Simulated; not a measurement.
# Neighbours in Tl₂S, shell by shell

Tl₂S, cubic, space group Pn3̄m (No. 224); a = 6.637 Å. This is the relaxed structure, by PBEsol.

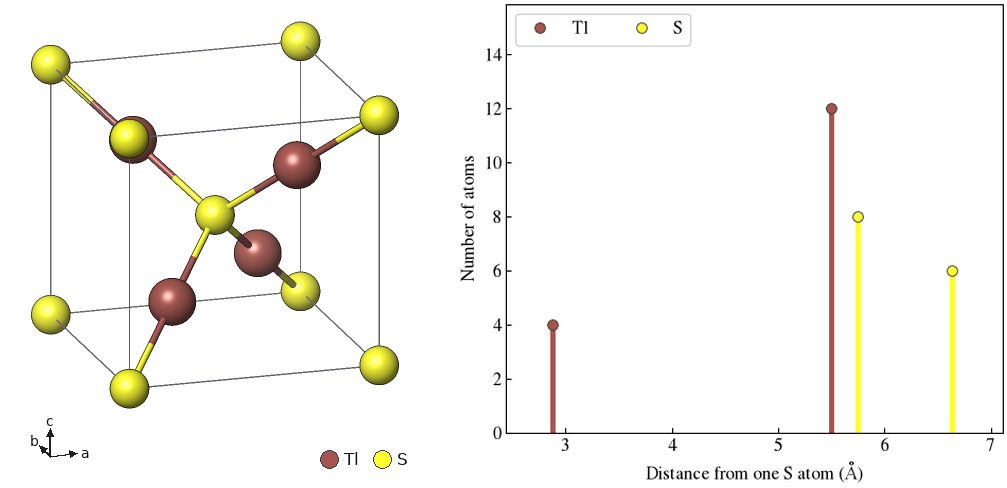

Counting outward from one S, the atoms come in shells: 4 Tl at 2.87 Å, 12 Tl at 5.50 Å, 8 S at 5.75 Å and 6 S at 6.64 Å. These are the distances at which a pair distribution function of the crystal peaks. The nearest other S atoms lie 5.75 Å away, 2.00 times as far as the first shell.

```
distance (Å)  element  atoms
       2.874       Tl      4
       5.503       Tl     12
       5.748        S      8
       6.637        S      6
```

The structure was constructed for the calculation and doesn't come from an experiment.

Run time: 6.9 s on 8 threads of Arm Neoverse N1, shared host (cell relaxation, PBEsol, Tl2S, 6 atoms, k-mesh 6×6×6, cutoff 420 eV).
